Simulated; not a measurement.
```xyz
7

B    -2.1636    1.2991   -1.5286
O    -2.4567    2.2986   -0.8998
O    -0.2569   -1.0452   -1.8571
Si   -1.6516   -0.3779   -2.5195
H    -1.3227   -0.0307   -3.9317
H    -2.8344   -1.3022   -2.4787
H    -0.2824   -1.2499   -0.9044
```

Geometry: BLYP-D3(BJ)/def2-SVP.

The calculation used isolated molecule in a Gaussian basis; Kohn-Sham density functional theory, functional PBE0.

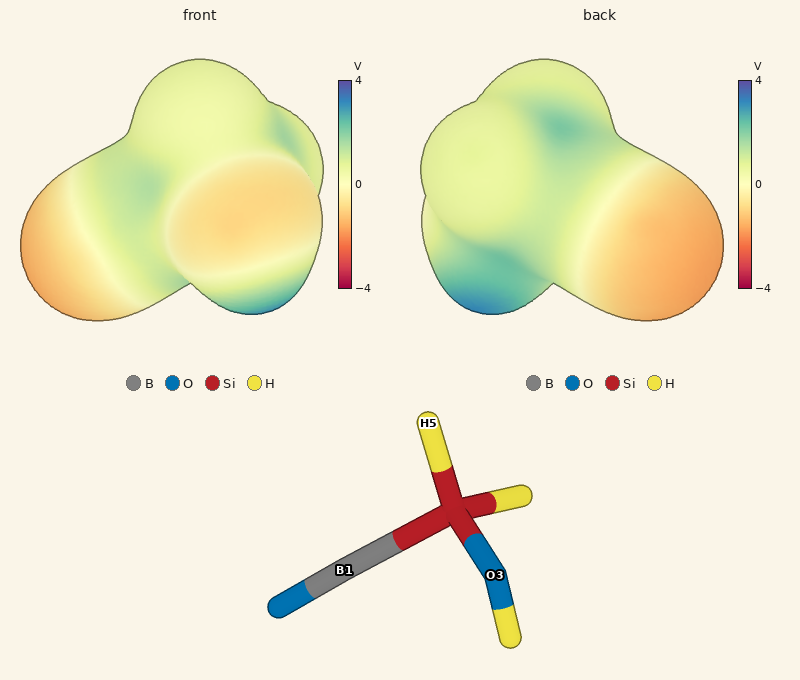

BH₃O₂Si (SMILES O=B[SiH2]O). The electrostatic potential painted on the density surface at 0.002 e/bohr³, seen from the front and from behind; the colour scale runs from red (negative) to blue (positive). The bare structure is drawn below in the same view.

> Describe the electrostatic potential map.

The most negative region (about −1.7 V) lies over O2, the most positive (about +3.1 V) over H7. O2 is a likely acceptor of a hydrogen bond.

> What dipole moment does the calculation give?

Its dipole moment is 2.85 D.

Cost: the run behind this (7 atoms in its input) took 7.2 s of wall time on one thread of Arm Neoverse V1. The command was `dft run input.yaml --threads 1 --pin off --max-ram 2610MiB --events-out events.jsonl --progress --plain --runs-dir runs`. The host was shared with other jobs. The program was a development build.
